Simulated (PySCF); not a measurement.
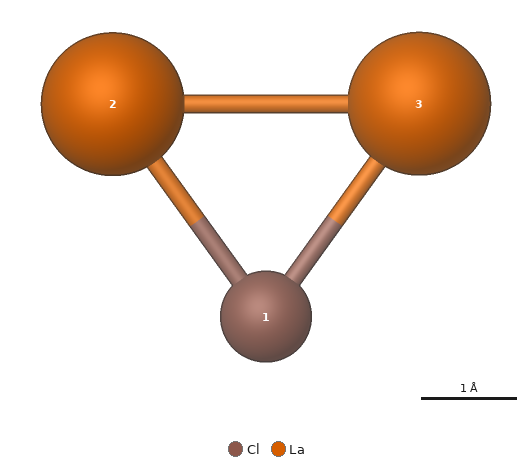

The structure as given in the input (ball-and-stick view, seen on its broad side; atoms are numbered from 1 in the order of the input). Sticks mark near contacts.

**Frequency calculation of La2Cl (charge +1)**

La2Cl, charge +1, computed with RKS-based PBE0, Cl def2-TZVP, La def2-TZVP with ECP46; non-relativistic Hamiltonian with a scalar-relativistic core potential; density fitting (PySCF 2.14.0).

The input
```python
from pyscf import gto, scf, dft
mol = gto.M(atom='''
Cl    -1.990295     0.000000     0.000000
La     0.250677     1.613949     0.000000
La     0.250677    -1.613949     0.000000''',
    basis={'Cl': 'def2-TZVP', 'La': 'def2-TZVP'},
    ecp={'La': 'def2-TZVP'},
    charge=1, spin=0)
mf = dft.RKS(mol, xc='PBE0')
mf.grids.atom_grid = (75, 302)
mf.grids.prune = None
aux = {'Cl': 'def2-universal-JKFIT', 'La': 'def2-universal-JKFIT'}
mf = mf.density_fit(auxbasis=aux)
mf.conv_tol = 1e-09
mf.diis_space = 10
mf.max_cycle = 60
mf.verbose = 4
mf.kernel()
```

The script is an equivalent of the set-up of the self-consistent field. The run itself was carried out by a driver, which started from the orbitals of the step before it where there was one and computed the further properties.

Machine: 4 threads of Arm Neoverse V2, 24 GiB of memory available, shared host.

Run as:
```bash
OMP_NUM_THREADS=4 python axn.py task.json out
```

What the program printed
```
init E= -523.019564870166
  HOMO = -0.280304797510321  LUMO = -0.222443406246658  gap/eV = 1.57449
cycle= 1 E= -523.019564870164  delta_E= 2.27e-12  |g|= 5.03e-07  |ddm|= 2.39e-06
  HOMO = -0.280304916977975  LUMO = -0.222443509083039  gap/eV = 1.57449
Extra cycle  E= -523.019564870164  delta_E= 1.14e-13  |g|= 6.4e-07  |ddm|= 1.83e-06
converged SCF energy = -523.019564870164
```

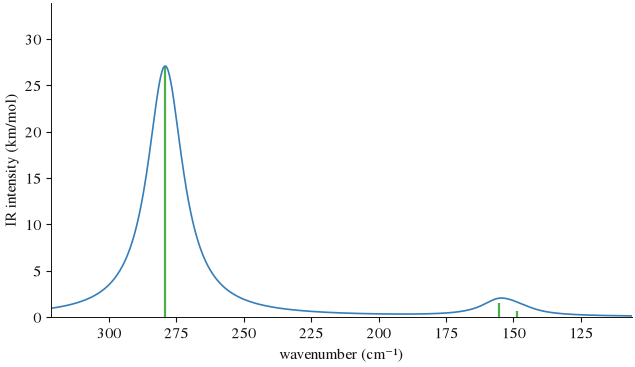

Harmonic infrared spectrum, unscaled: sticks (degenerate modes added up, dark ones marked on the axis) with a Lorentzian envelope of 16 cm⁻¹ full width, scaled to the tallest stick. 3 modes from 149 to 279 cm⁻¹, none imaginary. The strongest line is at 279 cm⁻¹ (27 km/mol). All modes, in cm⁻¹ (km/mol): 149 (0.6), 155 (1.6), 279 (27).

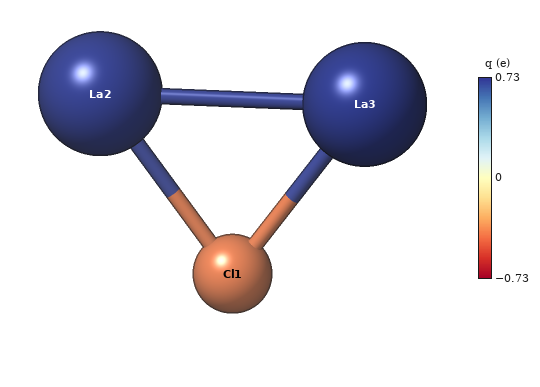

Mulliken charges, as the colour of each atom (ball-and-stick view, seen at a tilt; atoms are numbered from 1 in the order of the input; Mulliken charges depend strongly on the basis). By element: Cl −0.39 and La +0.70 e.

Results in brief

- outcome: converged
- total energy: −523.019565 hartree
- HOMO: −7.63 eV
- LUMO: −6.05 eV
- zero-point energy: 0.001328 hartree
- wavenumbers, lowest and highest: 149 and 279 cm⁻¹
- wall time: 31 s (CPU time 1.8 min)
- peak memory: 1.5 GiB
